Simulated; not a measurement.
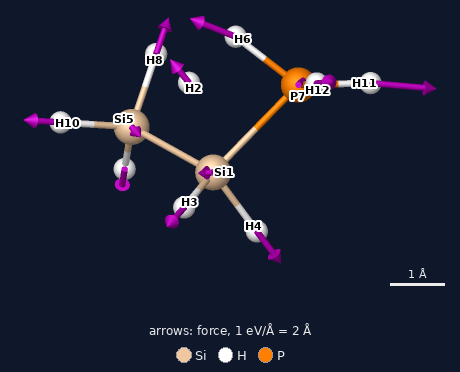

Starting geometry of Si2PH9 with the computed forces as purple arrows. Style: ball-and-stick. Shown at a tilt.

All numbers below come from RKS PBE-D4/cc-pVDZ.

The input:
```yaml
crystal:
  periodic: [false, false, false]
  atoms:
    - {symbol: Si, position_ang: [-0.412100, -0.319999, -0.891302]}
    - {symbol: H, position_ang: [1.348223, 0.095553, -0.328703]}
    - {symbol: H, position_ang: [0.148017, -0.898624, -2.145533]}
    - {symbol: H, position_ang: [-1.866192, -0.143739, -1.253215]}
    - {symbol: Si, position_ang: [-0.170923, -1.562747, 1.060282]}
    - {symbol: H, position_ang: [1.249845, 1.170892, 0.438783]}
    - {symbol: P, position_ang: [0.033185, 1.811933, -0.164028]}
    - {symbol: H, position_ang: [0.313187, -0.627708, 2.114890]}
    - {symbol: H, position_ang: [-1.426337, -2.202510, 1.546594]}
    - {symbol: H, position_ang: [0.845810, -2.624474, 0.842167]}
    - {symbol: H, position_ang: [-0.829032, 2.962675, 0.025226]}
    - {symbol: H, position_ang: [0.766218, 2.338747, -1.245162]}
basis:
  gaussian: {orbitals: cc-pVDZ}
hamiltonian: {xc: pbe, dispersion: d4}
relax: {f_tol: 0.03, max_steps: 60, escape_saddle: false}
```

Command:
```bash
dft run in.yaml --threads 4 --pin off --events-out ev --progress --plain --max-ram 9574MiB
```

Question: Is this structure relaxed? If not, where do the atoms go?

Answer: It isn't relaxed: the largest force vector, on H11, is 0.65 eV/Å. The final displacements have little in common with the starting forces (cosine between the two patterns 0.18). H2 moves most after the best rigid fit: 1.67 Å. Largest moves by element: H 1.67 Å, P 0.40 Å, Si 0.33 Å. Some distances before and after: Si1–H2 1.894 → 3.653 Å, H6–P7 1.502 → 3.196 Å, H2–H6 1.325 → 0.771 Å, Si1–Si5 2.326 → 2.367 Å. New bonds form: H2–H6 (1.32 → 0.77 Å). Bonds break: H6–P7 (1.50 → 3.20 Å). Among the angles between lasting bonds that change: Si1–P7–H11 131.5° → 93.0°, H3–Si1–P7 123.6° → 107.4°, H4–Si1–P7 98.9° → 112.6°. After 22 accepted moves (24 points after the start) the energy has fallen by 2.263 eV. The largest force component goes from 0.51 to 0.026 eV/Å. The line search rejected the trial steps at points 15, 19 of the run, counted from 0. The forces were under the threshold at step 21 (counted from 0), but the run went on from there.

Time and hardware: the PBE-D4/cc-pVDZ relaxation behind this (12 atoms in its input) took 31 s on 4 threads of Intel Xeon Platinum 8259CL. The host was shared, so the time is rough. The program was a development build.
